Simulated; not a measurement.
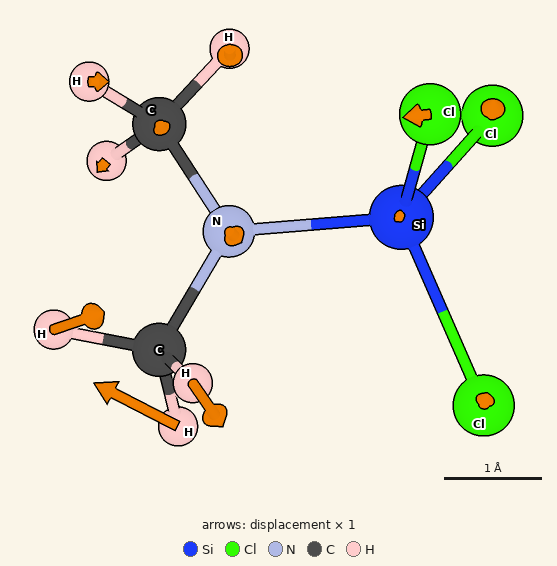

A relaxation of C2H6Cl3NSi. The starting structure is drawn; orange arrows show the displacements, at their true length. The two geometries are superimposed by the best rigid fit.

The picture is a ball-and-stick view, seen at a tilt.

The run prepares the start of a later molecular dynamics calculation, from a guessed geometry.

All numbers below come from an electronic-structure code, RKS PBE0/STO-3G. Settings: no spin polarisation; force threshold 0.02 eV/Å; at most 40 steps.

What did the optimiser do to the structure, and how much energy did it gain?

Over 13 accepted moves (16 points after the start) the energy falls by 9.40 kcal/mol. The largest force component goes from 2.9 to 0.012 eV/Å. The line search rejected the trial steps at points 6, 9, 15 of the run, counted from 0. The largest move after the best rigid fit is that of an H atom, 1.01 Å. Largest moves by element: H 1.01 Å, Cl 0.34 Å, N 0.29 Å, C 0.19 Å, Si 0.10 Å. Some distances before and after: N–Si 1.819 → 1.714 Å, Cl–Si 2.130 → 2.090 Å, C–N 1.470 → 1.484 Å, C–H 1.110 → 1.103 Å. Among the angles between lasting bonds that change: C–N–C 120.0° → 113.5°, Cl–Si–N 109.5° → 115.9°, N–C–H 109.5° → 112.5°.

Limits of the set-up: STO-3G is a minimal basis, so the numbers are rough.

Time and hardware: the PBE0/STO-3G relaxation behind this (13 atoms in its input) took 63 s of wall time on one thread of Intel Xeon Platinum 8488C (Sapphire Rapids), with a peak memory of 0.19 GiB. Command: `dft run input.yaml --threads 1 --pin off --max-ram 2048MiB --backend cpu --events-out ev --progress --plain --runs-dir out`. The host was shared, and the program was a development build.
